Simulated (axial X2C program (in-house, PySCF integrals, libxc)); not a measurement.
# Relativistic diatomic calculation, with input and output: ITc

System: ITc, single determinant with M_S = 3 and |Λ| = 0.
Method: HF, spin-free X2C-1e, I dyall-cv3z, Tc dyall-cv3z (cores contracted) (axial X2C program (in-house, PySCF integrals, libxc)).

### Key numbers

- outcome: converged
- largest ⟨S²⟩ along the curve: 12.01
- hardware: 1 thread of Arm Neoverse V1, 24 GiB of memory available, shared host
- wall time: 8.1 s
- peak memory: 1 GiB

### Notes

Hartree–Fock lacks correlation, so it usually binds too weakly. To bear in mind: 5 of the 10 points asked for were kept.

### The input
```
{"zs": [53, 43], "q": 0, "bas": ["dyall-cv3z", "dyall-cv3z"], "levels": ["PBE0", "HF", "B97-3"], "cc": true, "r0": 2.61, "thr": -2.0, "nmax": 90, "npts": 10, "nst": 2, "ntry": 6}
```

The line is the task of a batch: nuclear charges, charge, bases, the levels to run, a first guess of the distance and further settings. This report covers HF without spin-orbit coupling. The log is that of the reference distance 2.695 Å.

Launched within a batch (the task file carries these settings):
```bash
python <driver script> task.json out
```

### The program's output
```
spin-free X2C-1e  HF
basis functions 274  fitting functions 1300  grid points 5806
iter        total energy     max residual
   1     -11395.902738234     4.30e-01
   2     -11395.945878341     1.10e-02
   3     -11395.949413785     3.35e-02
   4     -11395.950095205     7.90e-03
   5     -11395.950203821     2.24e-03
   6     -11395.950230294     2.28e-03
   7     -11395.950235543     3.60e-04
   8     -11395.950236208     1.82e-04
   9     -11395.950236317     9.08e-05
  10     -11395.950236334     7.51e-06
  11     -11395.950236335     6.20e-06
  12     -11395.950236335     3.44e-06
  13     -11395.950236335     3.80e-07
converged
one-electron -16553.81324337  Coulomb 5018.37684846  exact exchange -308.00729734  xc functional 0.00000000  nuclear repulsion 447.49345591
correlated 14  virtual 330  natural virtual 89  E(MP2) -0.255588938  MP2 remainder -0.014648937
iter   CCSD correlation   residual
   1     -0.255793706   9.69e-02
   2     -0.261054320   3.70e-02
   3     -0.262316365   1.71e-02
   4     -0.262502590   7.97e-03
   5     -0.262584879   2.77e-03
   6     -0.262596140   1.07e-03
   7     -0.262596427   3.93e-04
   8     -0.262597057   1.33e-04
   9     -0.262596110   4.24e-05
  10     -0.262596363   1.50e-05
  11     -0.262596305   4.70e-06
  12     -0.262596350   1.81e-06
  13     -0.262596348   7.42e-07
(T) -0.00969336438539144  T1 0.0255  D1 0.0476  max T2 0.048
```

### The points of the curve

| R (Å) | E (hartree) | dipole (D; origin at the first atom, positive when the second is positive) | highest filled (eV) | lowest empty (eV) |
| --- | --- | --- | --- | --- |
| 2.533 | −11395.938883 | 2.13 | −7.34 | 0.17 |
| 2.614 | −11395.946119 | 2.66 | −7.47 | 0.12 |
| 2.695 | −11395.950236 | 3.19 | −7.59 | 0.05 |
| 2.789 | −11395.952052 | 3.82 | −7.72 | −0.03 |
| 2.884 | −11395.951496 | 4.47 | −7.84 | −0.12 |

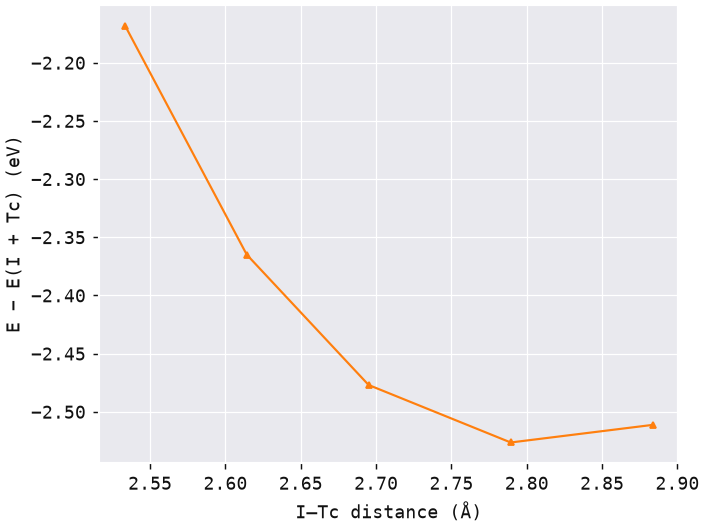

*Energy at 5 bond lengths, for one set of occupations held fixed; the line joins the points.*

The lowest point is at 2.79 Å; the points are too few or too rough near it for spectroscopic constants. The lowest point lies 2.53 eV below I + Tc.

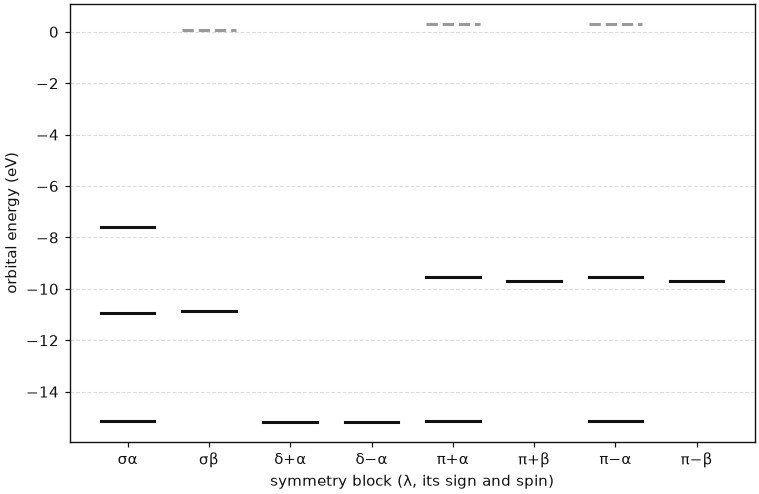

*Orbital energies near the frontier at 2.69 Å, filled (solid) and empty (dashed); a label such as π−α means λ = −1 and α spin.*

The highest filled orbital (σα; 45 % Tc s, 35 % Tc p) lies at −7.59 eV, the lowest empty one (σβ; 82 % Tc s, 8 % Tc d) at 0.05 eV.
